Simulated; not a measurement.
# Dielectric response of LiF (001) films, part 2 of 7

Wanted: ε of rocksalt LiF (001) by finite fields on slabs, and the band edges against the vacuum where run.

Plane-wave DFT, PBE, built-in PAW (the session's first sound run).

So far, gap on the k-mesh (eV): step 2 (relaxation, 6 atoms, units 3) 6.83.

### Step 3. The relaxed film, single point, 6 atoms, units 3

The film was relaxed beforehand; a single point on the relaxed positions gives its levels and potential.

input.yaml reads:

```yaml
crystal:
  lattice:
    - [2.84964033, 0.0, 0.0]
    - [0.0, 2.84964033, 0.0]
    - [0.0, 0.0, 22.03]
  atoms:
    - { symbol: Li, position: [0.5, 0.5, 0.409152598] }
    - { symbol: F, position: [0.0, 0.0, 0.406162202] }
    - { symbol: Li, position: [0.0, 0.0, 0.5] }
    - { symbol: F, position: [0.5, 0.5, 0.5000000001] }
    - { symbol: Li, position: [0.5, 0.5, 0.5908474022] }
    - { symbol: F, position: [0.0, 0.0, 0.5938377977] }
kpoints:
  mp_grid: { grid: [10, 10, 1] }
hamiltonian:
  xc: pbe
scf:
  occupations: { method: fixed }
  convergence: { dr2_threshold: 1.0e-09 }
efield:
  axis: 3
  dipole_correction: true
  ramp_position: 0.97
  ramp_width: 0.06
output:
  eigenvalues: true
  write_potential: true
  write_density: true
  volumetric_format: npy
```

On the command line:

```bash
> dft run input.yaml --threads 4 --pin off --max-ram 16384MiB --backend cpu --events-out ev --progress --plain --runs-dir out
```

Numbers of over 12 decimals in the logs are rounded to 6 here.

What it wrote:

```text
[...]
Crystal: 6 atoms, lattice volume = 178.894 Å³
Basis set: ecut = 420 eV, 3509 PW (Γ)
Bands: 21, of which v1, the nominal top of the filled ones, is band 15 counted from 1 (14 counted from 0)
Symmetry: 8 space group operations
k-points: 21 of 100
[...]
SCF iter   1: F=—  HF=-3048.227288 eV  |F-HF|=—  |Δ(HF+E_count)|=         —  Δρ=4.96e-4  dr2=3.73e-4  ethr=1.77e-3  p=0.000 e·Å  D=3.64e-9 V/Å  ΔV_dip=-0.00 eV  dr2_dipole=2.03e-10  V_vac-E_F(+/−)=7.76/7.76 eV  ⟨swp⟩=4.8  Hψ=1873  notcnv=0  defer=78
[...]
SCF iter   7: F=-3048.228283 eV  HF=-3048.228283 eV  |F-HF|=2.18e-10  |Δ(HF+E_count)|=   5.52e-9  Δρ=9.97e-7  dr2=7.98e-10  ethr=3.33e-12  p=-0.000 e·Å  D=-1.02e-8 V/Å  ΔV_dip=0.00 eV  dr2_dipole=1.34e-15  V_vac-E_F(+/−)=7.65/7.65 eV  ⟨swp⟩=11.7  Hψ=2327  notcnv=0
SCF 1 converged in 7 iterations: F = -3048.228283 eV  dr2 = 7.98e-10
[...]
SCF converged after 7 iterations
[...]
Free energy (F): -3048.228283 eV
[...]
Internal energy: -3048.228283 eV  (E = F + TS)
E sigma→0 (E₀):  -3048.228283 eV
Fermi energy:    -5.245818 eV
Dipole field:    D = 0.000000 V/Å  (p = 0.000000 e·Å, saw-weighted, corrected)
Work function:   Φ+ = 7.6476 eV   Φ− = 7.6475 eV
[...]
--- Band table (eV; the first three rows and the last of 21) ---
  k-point 0: bands = [... 11 lower, -5.5298, -5.5298, -5.3637, -5.3637, 1.5809, 1.6443, 2.5855, 3.2717, ... 2 higher]
  k-point 1: bands = [... 11 lower, -5.5170, -5.5036, -5.4534, -5.3501, 1.7672, 1.8140, 2.7718, 3.4500, ... 2 higher]
  k-point 2: bands = [... 11 lower, -5.7895, -5.4634, -5.4341, -5.3165, 2.3068, 2.3150, 3.3263, 3.9790, ... 2 higher]
  k-point 20: bands = [... 11 lower, -6.5964, -6.4126, -5.6713, -5.5833, 9.0432, 9.0601, 9.2991, 9.2991, ... 2 higher]
```

Wall time 2.6 s (4 threads of Arm Neoverse V1, shared host); peak memory 0.41 GiB; 9.8 s of CPU time.

The column dr2 measures how far the density is from self-consistency, as an energy; F and HF (Harris–Foulkes) agree once it is small.

This step gave:

- gap on the k-mesh: 6.827 eV
- dipole along the normal: 4.13e-8 e·Å
- electron affinity, upper face: 0.8208 eV

Running mean over 2.015 Å of the planar mean; the ramp of the sawtooth is left out. Table of electron's electrostatic potential energy less the highest filled level by z:

```
z (Å)  electron's electrostatic potential energy less the highest filled level (eV)
    4                                                                          7.65
    6                                                                          7.64
    8                                                                          3.99
   10                                                                         0.731
   12                                                                         0.725
   14                                                                          3.79
   16                                                                          7.64
   18                                                                          7.65
```

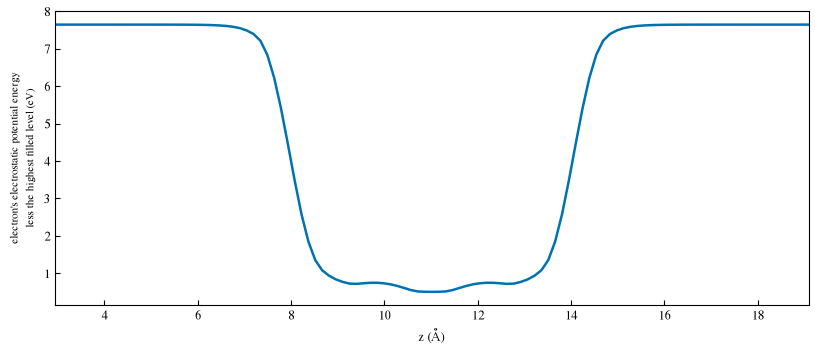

Electron's electrostatic potential energy less the highest filled level against z.

The gap is 6.83 eV, with the valence edge 7.65 eV and the conduction edge 0.82 eV under the upper vacuum level.

### Step 4. Single point, 6 atoms, units 3, field 0.05 V/Å

A sawtooth potential applies the field, turning back in the middle of the vacuum. With the dipole correction the typed value is the field outside the slab. The induced dipole is small, so the SCF threshold is tight.

input.yaml, as its differences from that of step 3:

```diff
@@ -18,3 +18,3 @@
   occupations: { method: fixed }
-  convergence: { dr2_threshold: 1.0e-09 }
+  convergence: { dr2_threshold: 1.0e-10 }
 efield:
@@ -24,4 +24,4 @@
   ramp_width: 0.06
+  amplitude: 0.05
 output:
-  eigenvalues: true
   write_potential: true
```

What it wrote:

```text
[...]
Crystal: 6 atoms, lattice volume = 178.894 Å³
Basis set: ecut = 420 eV, 3509 PW (Γ)
Bands: 21, of which v1, the nominal top of the filled ones, is band 15 counted from 1 (14 counted from 0)
Symmetry: 8 space group operations
k-points: 21 of 100
[...]
SCF iter   1: F=—  HF=-3050.765524 eV  |F-HF|=—  |Δ(HF+E_count)|=         —  Δρ=6.13e-2  dr2=7.21e0  ethr=3.10e-3  p=0.016 e·Å  D=1.66e-2 V/Å  ΔV_dip=-0.37 eV  dr2_dipole=1.23e-4  V_vac-E_F(+/−)=15.74/15.10 eV  ⟨swp⟩=5.5  Hψ=2025  notcnv=0  defer=82
[...]
SCF iter  12: F=-3048.228479 eV  HF=-3048.228479 eV  |F-HF|=1.23e-11  |Δ(HF+E_count)|=  4.73e-11  Δρ=8.88e-8  dr2=9.42e-12  ethr=1.00e-12  p=0.008 e·Å  D=7.93e-3 V/Å  ΔV_dip=-0.17 eV  dr2_dipole=1.79e-15  V_vac-E_F(+/−)=8.00/7.17 eV  ⟨swp⟩=2.0  Hψ=834  notcnv=0
SCF 1 converged in 12 iterations: F = -3048.228479 eV  dr2 = 9.42e-12
[...]
SCF converged after 12 iterations
[...]
Free energy (F): -3048.228479 eV
[...]
Internal energy: -3048.228479 eV  (E = F + TS)
E sigma→0 (E₀):  -3048.228479 eV
Fermi energy:    -5.199769 eV
Dipole field:    D = 0.007932 V/Å  (p = 0.007842 e·Å, saw-weighted, corrected)
Work function:   not extracted (applied field tilts the vacuum); planar V_es + V_field profile in the machine report
[...]
--- Band table (eV; the first three rows and the last of 21) ---
  k-point 0: bands = [... 11 lower, -5.5403, -5.5403, -5.3526, -5.3526, 1.4681, 1.7510, 2.4996, 3.3386, ... 2 higher]
  k-point 1: bands = [... 11 lower, -5.5195, -5.5150, -5.4441, -5.3381, 1.6479, 1.9273, 2.6851, 3.5171, ... 2 higher]
  k-point 2: bands = [... 11 lower, -5.7854, -5.4607, -5.4490, -5.3011, 2.1718, 2.4442, 3.2373, 4.0475, ... 2 higher]
  k-point 20: bands = [... 11 lower, -6.5932, -6.4127, -5.6940, -5.5609, 8.9587, 9.1438, 9.2955, 9.2955, ... 2 higher]
```

It took 3.5 s on 4 threads; peak memory 0.4 GiB; 13 s of CPU time.

Numbers from this step:

- gap on the k-mesh: 6.668 eV
- dipole along the normal: 0.007842 e·Å

The dipole is 0.00784 e·Å, and the gap on the mesh 6.668 eV.

### Step 5. Atoms held, 6 atoms, units 3, field -0.05 V/Å

input.yaml, as its differences from that of step 4:

```diff
@@ -24,3 +24,3 @@
   ramp_width: 0.06
-  amplitude: 0.05
+  amplitude: -0.05
 output:
```

What it wrote:

```text
[...]
Crystal: 6 atoms, lattice volume = 178.894 Å³
Basis set: ecut = 420 eV, 3509 PW (Γ)
Bands: 21, of which v1, the nominal top of the filled ones, is band 15 counted from 1 (14 counted from 0)
Symmetry: 8 space group operations
k-points: 21 of 100
[...]
k-point 0: bands = [... 11 lower, -5.5403, -5.5403, -5.3526, -5.3526, 1.4681, 1.7510, 2.4996, 3.3386, ... 2 higher]
  k-point 1: bands = [... 11 lower, -5.5195, -5.5150, -5.4441, -5.3381, 1.6479, 1.9273, 2.6851, 3.5171, ... 2 higher]
  k-point 2: bands = [... 11 lower, -5.7854, -5.4607, -5.4490, -5.3011, 2.1718, 2.4442, 3.2373, 4.0475, ... 2 higher]
  k-point 20: bands = [... 11 lower, -6.5932, -6.4127, -5.6940, -5.5609, 8.9587, 9.1438, 9.2955, 9.2955, ... 2 higher]
[key lines of the parts left out:]
SCF converged after 12 iterations
Free energy (F): -3048.228479 eV
Fermi energy:    -5.199769 eV
Dipole field:    D = -0.007932 V/Å  (p = -0.007842 e·Å, saw-weighted, corrected)
```

Run time: 3.5 s. Hardware: 4 threads; peak memory 0.39 GiB.

The dipole is -0.00784 e·Å, and the gap on the mesh 6.668 eV.

### Step 6. Response with the atoms held, 6 atoms, units 3

This step: plane-wave DFT, PBE, built-in PAW; response to a field along the normal, atoms held.

The two fields give this film's response with the atoms held: the electronic part.

This step gave:

```yaml
equivalent_conductor_thickness_p_eps_0ae: 3.495 Å
distance_between_the_outer_atoms: 4.134 Å
thickness: 6.045 Å
```

Local field over the applied field, running mean. From the potentials at -0.05 and 0.05 V/Å; running mean over 2.015 Å, taken twice. The local field over applied field by z:

```
z (Å)  local field over applied field
    4                           1.000
    5                           0.998
    6                           0.983
    7                           0.887
    8                           0.674
    9                           0.504
   10                           0.473
   11                           0.482
   12                           0.474
   13                           0.501
   14                           0.667
   15                           0.882
   16                           0.981
   17                           0.998
   18                           1.000
```

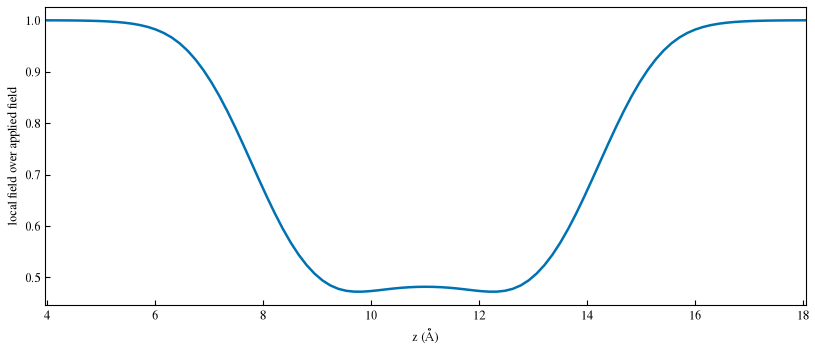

Local field over applied field, plotted against z.

The induced electron density oscillates, so the rows of the table below give means over windows of 1 Å about each position, cut where the curve ends. Its maxima inside the range that stand out by 2 % of the span (Å: e/Å³ per V/Å): 8.2: 0.00336, 9.0: 3.1e-4, 10.4: 0.00224, 12.5: 0.00258, 13.2: -1.0e-5. Its minima: 8.8: 1.0e-5, 9.5: -0.00258, 11.6: -0.00224, 13.1: -3.1e-4, 13.8: -0.00336.

Electrons, planar mean, per unit field. Table of induced electron density by z; means over each step:

```
z (Å)  induced electron density (e/Å³ per V/Å)
    4                                   5.0e-7
    5                                   4.7e-6
    6                                   6.1e-5
    7                                   5.8e-4
    8                                  0.00257
    9                                  -2.0e-4
   10                                  -1.2e-4
   11                                   6.3e-5
   12                                  -1.5e-5
   13                                   3.4e-4
   14                                 -0.00259
   15                                  -6.2e-4
   16                                  -6.6e-5
   17                                  -5.1e-6
   18                                  -5.2e-7
```

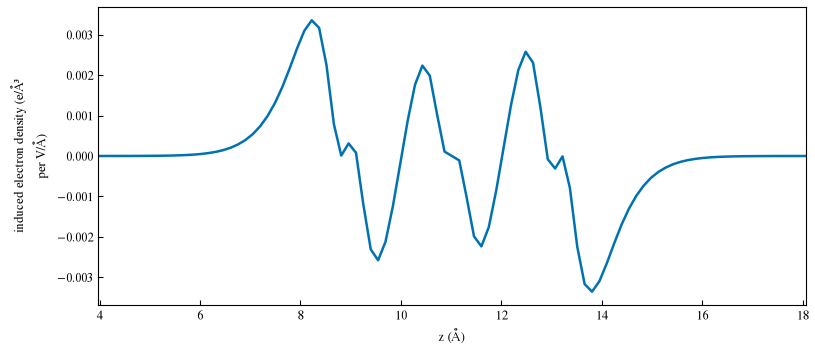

Induced electron density against z.

By hand: between -0.05 and 0.05 V/Å the dipole changes by 0.01568 e·Å, a slope of 0.1568 e·Å²/V. A perfect conductor of thickness t has p = ε₀AEt, so t = 180.95 × 0.1568 / 8.120 = 3.49 Å (e/ε₀ = 180.95 V·Å, A in Å²).

The induced dipole is that of a conductor 3.49 Å thick.

### Step 7. Relaxing in the field, 6 atoms, field 0.05 V/Å

This step: plane-wave DFT, PBE, built-in PAW.

Now the atoms may follow the field. A weak field makes forces of meV/Å to tens of meV/Å, so the force tolerance is set well below the usual one.

input.yaml, as its differences from that of step 5:

```diff
@@ -24,3 +24,6 @@
   ramp_width: 0.06
-  amplitude: -0.05
+  amplitude: 0.05
+relax:
+  f_tol: 0.0006
+  max_steps: 70
 output:
```

What it wrote:

```text
[...]
Crystal: 6 atoms, lattice volume = 178.894 Å³
Basis set: ecut = 420 eV, 3509 PW (Γ), exchange–correlation on 40×40×300 points (8 copies of the dense FFT grid, shifted against one another)
Bands: 21, of which v1, the nominal top of the filled ones, is band 15 counted from 1 (14 counted from 0)
Symmetry: 8 space group operations
k-points: 21 of 100
[...]
SCF iter   1: F=—  HF=-3050.765814 eV  |F-HF|=—  |Δ(HF+E_count)|=         —  Δρ=6.13e-2  dr2=7.21e0  ethr=3.10e-3  p=0.016 e·Å  D=1.66e-2 V/Å  ΔV_dip=-0.37 eV  dr2_dipole=1.23e-4  V_vac-E_F(+/−)=15.74/15.10 eV  ⟨swp⟩=5.5  Hψ=2025  notcnv=0  defer=82
[...]
SCF iter  12: F=-3048.228551 eV  HF=-3048.228551 eV  |F-HF|=2.73e-12  |Δ(HF+E_count)|=  5.28e-11  Δρ=9.27e-8  dr2=1.03e-11  ethr=1.00e-12  p=0.008 e·Å  D=7.93e-3 V/Å  ΔV_dip=-0.17 eV  dr2_dipole=3.06e-15  V_vac-E_F(+/−)=8.00/7.17 eV  ⟨swp⟩=6.0  Hψ=1895  notcnv=0
SCF 1 converged in 12 iterations: F = -3048.228551 eV  dr2 = 1.03e-11
[...]
relax step   1: F+E_penalty+E_count = -3048.22855119 eV  Δ(F+E_penalty+E_count) = +0.000e0 eV  max|allowed force component| = 2.568e-2 eV/Å  Δτ_max = 0.0000 Å  (12 SCF iters, accepted)
[...]
SCF iter   6: F=-3048.228668 eV  HF=-3048.228668 eV  |F-HF|=9.09e-12  |Δ(HF+E_count)|=   2.23e-9  Δρ=1.58e-7  dr2=1.44e-11  ethr=1.00e-12  p=0.011 e·Å  D=1.15e-2 V/Å  ΔV_dip=-0.25 eV  dr2_dipole=5.30e-13  V_vac-E_F(+/−)=7.98/7.23 eV  ⟨swp⟩=5.0  Hψ=2293  notcnv=0
SCF 2 converged in 6 iterations: F = -3048.228668 eV  dr2 = 1.44e-11
[...]
relax step   2: F+E_penalty+E_count = -3048.22866770 eV  Δ(F+E_penalty+E_count) = -1.165e-4 eV  max|allowed force component| = 2.034e-2 eV/Å  Δτ_max = 0.0018 Å  (6 SCF iters, accepted)
SCF iter   1: F=—  HF=-3048.228730 eV  |F-HF|=—  |Δ(HF+E_count)|=         —  Δρ=6.56e-5  dr2=4.25e-5  ethr=8.30e-7  p=0.011 e·Å  D=1.15e-2 V/Å  ΔV_dip=-0.25 eV  dr2_dipole=1.40e-5  V_vac-E_F(+/−)=7.99/7.24 eV  ⟨swp⟩=2.0  Hψ=1003  notcnv=0  defer=84
[...]
SCF iter   6: F=-3048.228706 eV  HF=-3048.228706 eV  |F-HF|=5.46e-12  |Δ(HF+E_count)|=  1.78e-10  Δρ=1.17e-7  dr2=1.21e-11  ethr=1.00e-12  p=0.014 e·Å  D=1.41e-2 V/Å  ΔV_dip=-0.31 eV  dr2_dipole=1.23e-12  V_vac-E_F(+/−)=7.98/7.28 eV  ⟨swp⟩=6.7  Hψ=2011  notcnv=0
SCF 3 converged in 6 iterations: F = -3048.228706 eV  dr2 = 1.21e-11
relax step   3: F+E_penalty+E_count = -3048.22870572 eV  Δ(F+E_penalty+E_count) = -3.803e-5 eV  max|allowed force component| = 2.022e-3 eV/Å  Δτ_max = 0.0015 Å  (6 SCF iters, accepted)
[...]
relax step   4: F+E_penalty+E_count = -3048.22870622 eV  Δ(F+E_penalty+E_count) = -4.985e-7 eV  max|allowed force component| = 6.761e-4 eV/Å  Δτ_max = 0.0003 Å  (5 SCF iters, accepted)
SCF iter   1: F=—  HF=-3048.228706 eV  |F-HF|=—  |Δ(HF+E_count)|=         —  Δρ=7.82e-6  dr2=2.13e-7  ethr=4.90e-9  p=0.014 e·Å  D=1.42e-2 V/Å  ΔV_dip=-0.31 eV  dr2_dipole=7.89e-10  V_vac-E_F(+/−)=7.98/7.29 eV  ⟨swp⟩=2.0  Hψ=973  notcnv=0  defer=29
[...]
SCF iter   4: F=-3048.228706 eV  HF=-3048.228706 eV  |F-HF|=1.50e-11  |Δ(HF+E_count)|=  3.30e-10  Δρ=1.95e-7  dr2=3.15e-11  ethr=1.00e-12  p=0.014 e·Å  D=1.42e-2 V/Å  ΔV_dip=-0.31 eV  dr2_dipole=4.06e-13  V_vac-E_F(+/−)=7.98/7.29 eV  ⟨swp⟩=6.9  Hψ=2004  notcnv=0
SCF 5 converged in 4 iterations: F = -3048.228706 eV  dr2 = 3.15e-11
relax step   5: F+E_penalty+E_count = -3048.22870637 eV  Δ(F+E_penalty+E_count) = -1.508e-7 eV  max|allowed force component| = 5.375e-5 eV/Å  Δτ_max = 0.0002 Å  (4 SCF iters, accepted)
NSCF: frozen V_eff on 21 k-points
[...]
SCF converged after 4 iterations
[...]
Free energy (F): -3048.228706 eV
[...]
Internal energy: -3048.228706 eV  (E = F + TS)
E sigma→0 (E₀):  -3048.228706 eV
Fermi energy:    -5.245522 eV
Dipole field:    D = 0.014201 V/Å  (p = 0.014039 e·Å, saw-weighted, corrected)
Work function:   not extracted (applied field tilts the vacuum); planar V_es + V_field profile in the machine report
[...]
--- Forces (eV/Å), atoms counted from 1 ---
  atom   1  Li     0.00000000     0.00000000    -0.00004781
  atom   2  F      0.00000000     0.00000000     0.00002472
  atom   3  Li     0.00000000     0.00000000    -0.00001869
  atom   4  F      0.00000000     0.00000000     0.00005483
  atom   5  Li     0.00000000     0.00000000    -0.00003108
  atom   6  F     -0.00000000     0.00000000     0.00002446
  max |Σ_I F_I| component: 6.43e-6 eV/Å
--- Band table (eV; the first three rows and the last of 21) ---
  k-point 0: bands = [... 11 lower, -5.5304, -5.5304, -5.3643, -5.3643, 1.5314, 1.6873, 2.5391, 3.3210, ... 2 higher]
  k-point 1: bands = [... 11 lower, -5.5177, -5.5042, -5.4541, -5.3507, 1.7127, 1.8621, 2.7249, 3.4995, ... 2 higher]
  k-point 2: bands = [... 11 lower, -5.7903, -5.4642, -5.4347, -5.3170, 2.2386, 2.3769, 3.2777, 4.0292, ... 2 higher]
  k-point 20: bands = [... 11 lower, -6.5971, -6.4141, -5.6720, -5.5838, 9.0158, 9.0882, 9.2969, 9.2969, ... 2 higher]
--- Relaxed structure (5 steps of the walk, 5 accepted, 0 SCFs on fresh bases) ---
  F+E_penalty+E_count = -3048.22870637 eV   max|allowed force component| = 5.375e-5 eV/Å
  atoms:
    - { symbol: Li, position: [0.5, 0.5, 0.409264] }
    - { symbol: F, position: [0, 0.0, 0.406059] }
    - { symbol: Li, position: [0, 0.0, 0.500096] }
    - { symbol: F, position: [0.5, 0.5, 0.499941] }
    - { symbol: Li, position: [0.5, 0.5, 0.590925] }
    - { symbol: F, position: [0, 0.0, 0.593717] }
```

The job ended after 8.3 s (4 threads; peak memory 0.4 GiB).

No atom moved by 0.005 Å in the relaxation.

Numbers from this step:

```
gap on the k-mesh       : 6.777 eV
dipole along the normal : 0.01404 e·Å
```

The relaxation took 5 steps and lowered the energy by 1.6e-4 eV; the largest force on the free atoms ends at 5.4e-5 eV/Å.

The dipole is 0.0140 e·Å, and the gap on the mesh 6.777 eV.

### Step 8. Field on, atoms free, 6 atoms, field -0.05 V/Å

The opposite sign, again from the field-free geometry; the difference of the two cancels what relaxes without a field.

input.yaml, as its differences from that of step 7:

```diff
@@ -24,3 +24,3 @@
   ramp_width: 0.06
-  amplitude: 0.05
+  amplitude: -0.05
 relax:
```

What it wrote:

```text
[...]
Crystal: 6 atoms, lattice volume = 178.894 Å³
Basis set: ecut = 420 eV, 3509 PW (Γ), exchange–correlation on 40×40×300 points (8 copies of the dense FFT grid, shifted against one another)
Bands: 21, of which v1, the nominal top of the filled ones, is band 15 counted from 1 (14 counted from 0)
Symmetry: 8 space group operations
k-points: 21 of 100
[...]
--- Relaxed structure (5 steps of the walk, 5 accepted, 0 SCFs on fresh bases) ---
  F+E_penalty+E_count = -3048.22870637 eV   max|allowed force component| = 5.355e-5 eV/Å
  atoms:
    - { symbol: Li, position: [0.5, 0.5, 0.409075] }
    - { symbol: F, position: [0, 0.0, 0.406283] }
    - { symbol: Li, position: [0, 0.0, 0.499904] }
    - { symbol: F, position: [0.5, 0.5, 0.500059] }
    - { symbol: Li, position: [0.5, 0.5, 0.590736] }
    - { symbol: F, position: [0, 0.0, 0.593941] }
[key lines of the parts left out:]
SCF converged after 4 iterations
Free energy (F): -3048.228706 eV
Fermi energy:    -5.245522 eV
Dipole field:    D = -0.014201 V/Å  (p = -0.014039 e·Å, saw-weighted, corrected)
```

Elapsed: 9.1 s, on 4 threads; peak memory 0.4 GiB.

Hardly anything moved in the relaxation; the energy changed by under 0.2 meV an atom.

The relaxation took 5 steps and lowered the energy by 1.6e-4 eV; the largest force on the free atoms ends at 5.4e-5 eV/Å.

The dipole is -0.0140 e·Å, and the gap on the mesh 6.777 eV.

### Step 9. Response with the atoms relaxed, 6 atoms, units 3

This step: plane-wave DFT, PBE, built-in PAW; response to a field along the normal, atoms relaxed.

The two relaxed runs give the static response.

This step gave:

```
equivalent conductor thickness p/(ε₀AE) : 6.257 Å
```

Local field over the applied field, running mean. From the potentials at -0.05 and 0.05 V/Å; running mean over 2.015 Å, taken twice. The local field over applied field by z:

```
z (Å)  local field over applied field
    4                           1.000
    5                           0.998
    6                           0.979
    7                           0.778
    8                           0.430
    9                           0.178
   10                          0.0341
   11                         -0.0215
   12                          0.0349
   13                           0.170
   14                           0.417
   15                           0.770
   16                           0.977
   17                           0.998
   18                           1.000
```

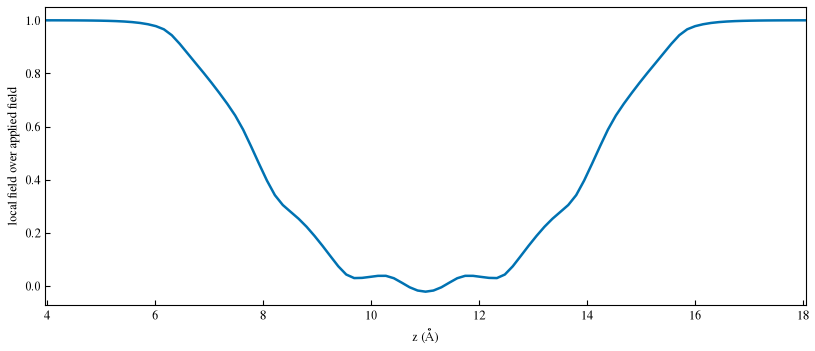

Local field over applied field against z.

The induced dipole is that of a conductor 6.26 Å thick.

[end of part 2 of 7]

[Logs are printed without paths, hosts, clocks, repeated set-up lines and the standing remarks that a program may print on its own settings, such as how far it seeks lower states.]

[Hosts, paths, dates, database ids (printed as entryN), source tags and the programs' standing remarks are cut or masked in the printed files.]

[Maps of the electrostatic potential energy from the program leave out the sawtooth potential of an applied field or a dipole correction, so their vacuum need not be flat; planar profiles and work functions include it.]
